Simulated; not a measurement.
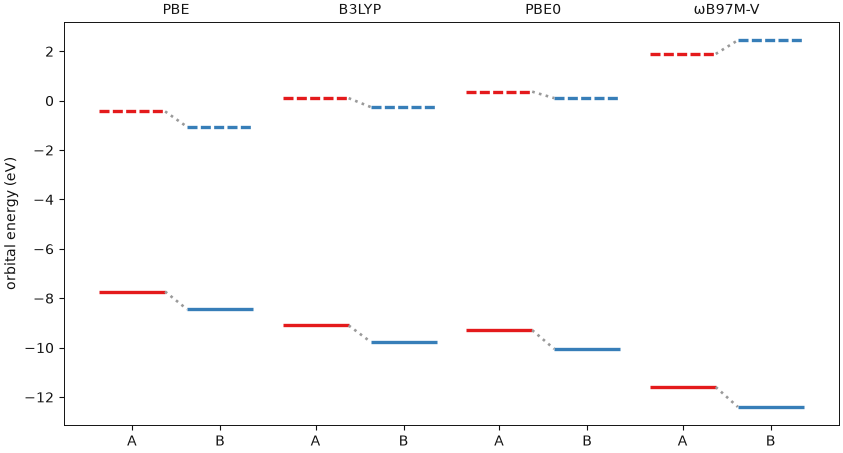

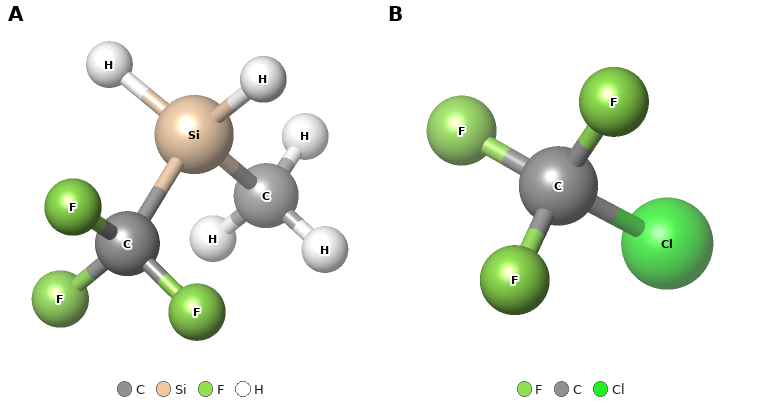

One change: A, C₂H₅F₃Si (SMILES C[SiH2]C(F)(F)F), becomes B, CClF₃ (SMILES FC(F)(F)Cl). CH₅Si (bound through Si) on C is replaced by Cl. HOMO (solid) and LUMO (dashed) computed in def2-TZVPP at PBE0-D4/def2-TZVP geometries, both minima by their frequencies, gas phase. Empty levels above zero depend strongly on the basis.

What does the change do to HOMO and LUMO?

Answer. PBE: the HOMO falls by 0.72 eV, the LUMO falls by 0.63 eV, and the separation goes from 7.29 to 7.39 eV. B3LYP: the HOMO falls by 0.67 eV, the LUMO falls by 0.36 eV, and the separation goes from 9.20 to 9.51 eV. PBE0: the HOMO falls by 0.76 eV, the LUMO falls by 0.26 eV, and the separation goes from 9.66 to 10.15 eV. ωB97M-V: the HOMO falls by 0.81 eV, the LUMO rises by 0.55 eV, and the separation goes from 13.49 to 14.84 eV.

Do the functionals agree on the effect?

Answer. Not on every direction; the HOMO shift lies between −0.81 and −0.67 eV and the LUMO shift between −0.63 and 0.55 eV, while the separations themselves differ by up to 7.5 eV between functionals.
